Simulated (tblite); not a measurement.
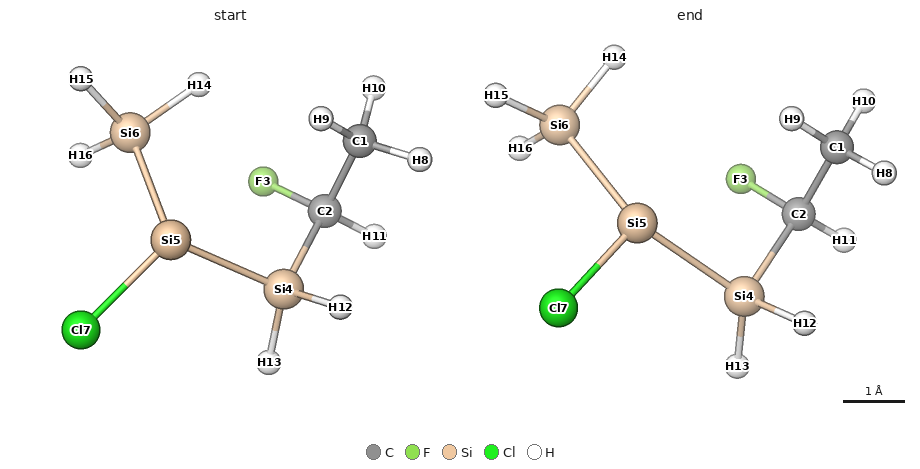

The structure of C₂H₉ClFSi₃ (multiplicity 2) before (left) and after (right) a relaxation, at one scale.

A ball-and-stick model, seen at a tilt.

Method: GFN2-xTB geometry optimisation, gas phase (tblite). 

> Summarise the run.

After 122 geometry steps the energy has fallen by 15.8 kcal/mol. H14 moves most after the best rigid fit: 0.87 Å. By element the largest moves are H 0.87 Å, Cl 0.78 Å, Si 0.52 Å, C 0.31 Å, F 0.29 Å. Near-neighbour distances that change, for instance: Si5–Si6 2.216 → 2.329 Å, C2–Si4 1.852 → 1.930 Å, Si4–Si5 2.232 → 2.310 Å, C1–H8 1.126 → 1.086 Å. Bond angles that change, for instance: Si4–Si5–Si6 109.1° → 127.5°, Si5–Si4–H13 112.4° → 125.6°, Si5–Si4–H12 106.9° → 114.6°. Among other motions, groups turn about Si5–Si6 by about 30°, Si4–Si5 by about 25°. The run took 1 s on 1 thread of Arm Neoverse V2, with other jobs on the host.
